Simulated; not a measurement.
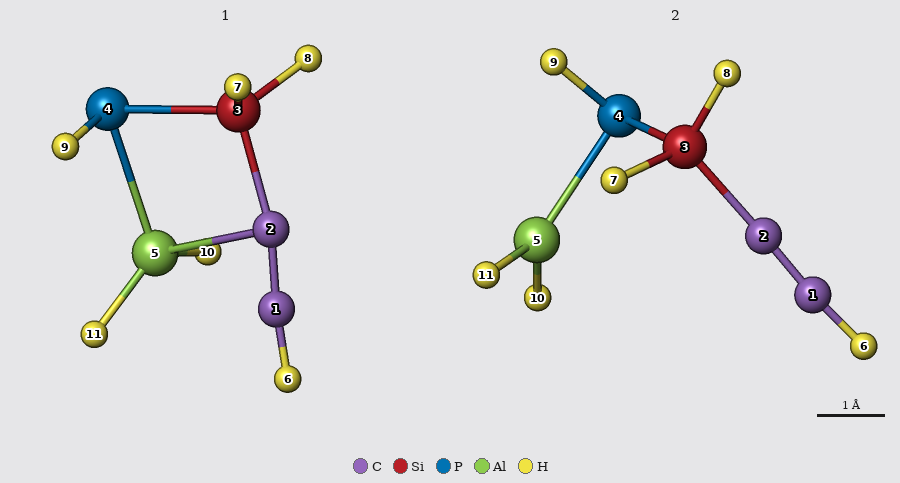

Two geometries of C₂H₆AlPSi (coarse preliminary run), drawn at one scale. One is the start of a relaxation, the other its converged end. The picture is a ball-and-stick view, seen at a tilt.

The calculation used RKS PBE-D4/def2-SVP. Settings: force threshold 0.03 eV/Å; at most 200 steps.

> Which of the two is the end point?

Structure 1 is the relaxed one. The start comes from a force field. After 28 geometry steps the energy has fallen by 22.0 kcal/mol. The largest force component goes from 7.2 to 0.0048 eV/Å. H6 moves most after the best rigid fit: 1.97 Å. Largest moves by element: H 1.97 Å, C 1.33 Å, P 1.19 Å, Al 1.06 Å, Si 0.57 Å. Some distances before and after: C1–Al5 4.574 → 2.465 Å, C2–Al5 3.882 → 2.454 Å, P4–Al5 2.259 → 2.420 Å, Si3–H8 1.404 → 1.501 Å. Bond angles that change, for instance: Si3–P4–Al5 97.4° → 83.1°, C1–C2–Si3 178.1° → 166.2°, P4–Si3–H7 107.5° → 116.8°. Among other motions, groups turn about Si3–P4 by about 90°. Cost: 39 s on 4 threads of Arm Neoverse V1 (shared host).
